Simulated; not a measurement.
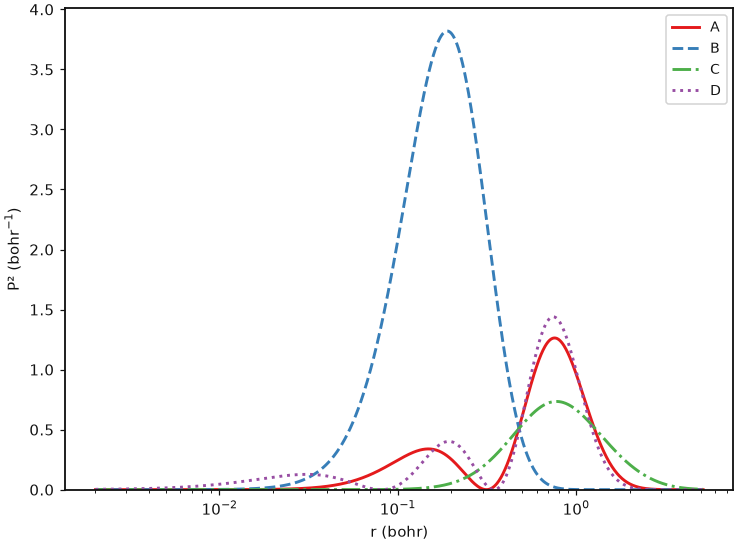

Figure 1. The radial probability densities P² of 2p, 3p, 3s and 3d. A is 3p; B is 2p; C is 3d; D is 3s. 2p: outer maximum at 0.189 bohr, ⟨r⟩ = 0.248 bohr, 0 nodes, eigenvalue −630.3 eV; 3s: outer maximum at 0.745 bohr, ⟨r⟩ = 0.866 bohr, 2 nodes, eigenvalue −87.1 eV; 3p: outer maximum at 0.758 bohr, ⟨r⟩ = 0.918 bohr, 1 node, eigenvalue −57.4 eV; 3d: outer maximum at 0.776 bohr, ⟨r⟩ = 1.30 bohr, 0 nodes, eigenvalue −10.8 eV.

## Run report: Mn⁺, atomic calculation

- system: the Mn⁺ ion in the configuration [Ar] 3d6 (both spins equally filled).
- method: non-relativistic Kohn-Sham, PBE, spin-polarised, spherical densities, point nucleus (the in-house radial solver)

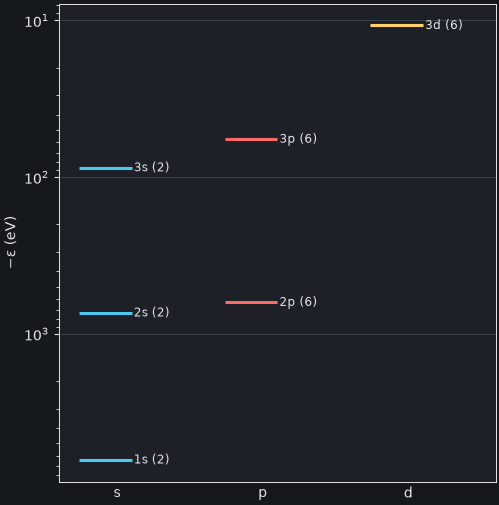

Figure 2. All occupied levels, on a logarithmic scale of binding energy, are drawn by angular momentum (occupations in brackets). The highest occupied level is 3d at −10.8 eV. From the top down the occupied levels run 3d (−10.8 eV), 3p (−57.4 eV), 3s (−87.1 eV), 2p (−630.3 eV), 2s (−734.9 eV), 1s (−6377 eV).

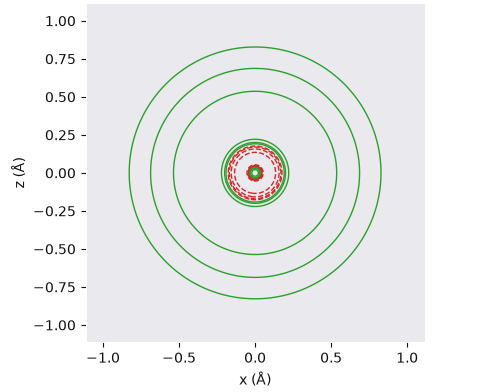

Figure 3. The 3s orbital. The radial function comes from the spherical calculation and is multiplied by a real spherical harmonic; the overall sign is chosen so that the largest lobe of P(r) is positive. In the xz plane through the nucleus, contours of ψ are drawn, solid for positive and dashed for negative values, each about twice the one before. (1 bohr = 0.529 Å.) It has no angular node and 2 radial nodes, at r = 0.0809 and 0.347 bohr. The outermost maximum of P² lies at 0.745 bohr, ⟨r⟩ = 0.866 bohr, 90 % of the charge lies within 1.30 bohr, and the eigenvalue is −87.1 eV, with 2 electrons in the shell.

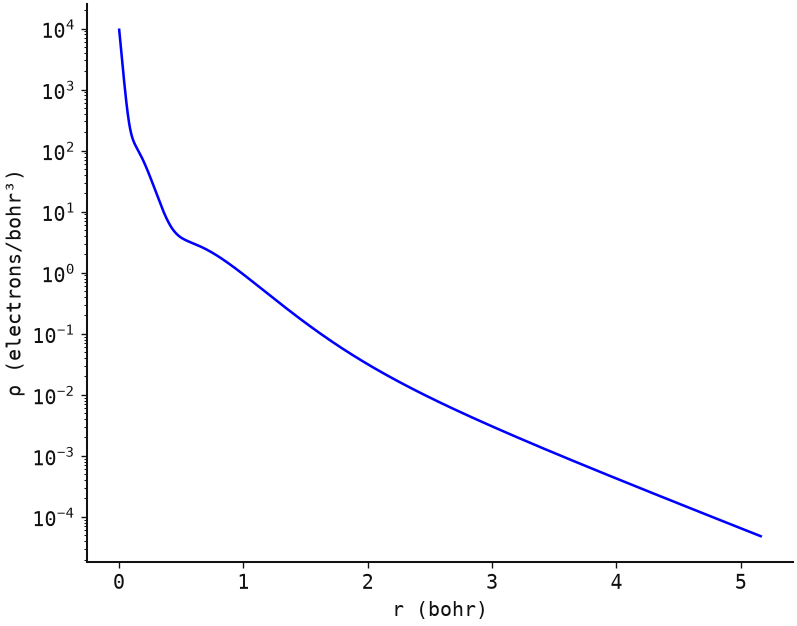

Figure 4. The electron density ρ(r) on a logarithmic scale. The density falls from 9600 electrons/bohr³ at the inner end (r = 0.0020 bohr) to 0.001 at r = 3.55 bohr, a common measure of the size of an atom or ion. The highest occupied orbital, 3d (⟨r⟩ = 1.30 bohr, −10.8 eV), is also the most diffuse and sets the fall-off far out: over the last part drawn ln ρ falls by 1.9 per bohr, against 2√(−2ε) = 1.8 for the pure exponential. At the nucleus d ln ρ/dr is −50 per bohr, near the cusp value −2Z = −50. The steps in the slope mark the shells; the radial density has its minima at 0.095 and 0.47 bohr.

These pictures come from the run below.

### The input
```
Z 25
configuration [Ar] 3d3 3d3
relativity non-relativistic
functional pbe,pbe
spin polarised
nucleus point
```

Energies in input and log are in hartree, lengths in bohr.

### Log
```
1s      1   1.0000        -234.34711277
2s      1   1.0000         -27.00844335
2p      1   3.0000         -23.16472977
3s      1   1.0000          -3.20153998
3p      1   3.0000          -2.10891934
3d      1   3.0000          -0.39575085
1s      2   1.0000        -234.34711277
2s      2   1.0000         -27.00844335
2p      2   3.0000         -23.16472977
3s      2   1.0000          -3.20153998
3p      2   3.0000          -2.10891934
3d      2   3.0000          -0.39575085
Etot -1150.315899989368
Ekin 1149.3796362862824
Encl -2730.621722543524
Eh 482.5243004283237
Exc -51.598114160450315
err 2.744952912712002e-09
it 16
```

### Orbitals

```
orbital  occupation  energy (eV)  ⟨r⟩ (bohr)  outer maximum (bohr)
  1s up           1      −6376.9     0.06156                0.0405
1s down           1      −6376.9     0.06156                0.0405
  2s up           1     −734.937      0.2824                 0.235
2s down           1     −734.937      0.2824                 0.235
  2p up           3     −630.344      0.2482                 0.189
2p down           3     −630.344      0.2482                 0.189
3s down           1      −87.118      0.8657                 0.745
  3s up           1      −87.118      0.8657                 0.745
  3p up           3      −57.387      0.9176                 0.758
3p down           3      −57.387      0.9176                 0.758
  3d up           3      −10.769       1.299                 0.776
3d down           3      −10.769       1.299                 0.776
```

### Results in brief

```tsv
quantity	value
outcome	converged
total energy	−1150.3159 hartree
kinetic energy	1149.3796 hartree
electron–nucleus energy	−2730.6217 hartree
Hartree energy	482.524300 hartree
exchange–correlation energy	−51.598114 hartree
radius at density 0.001 e/bohr³	3.55 bohr
SCF iterations	16
hardware	1 CPU thread, shared host
wall time	5.2 s
```
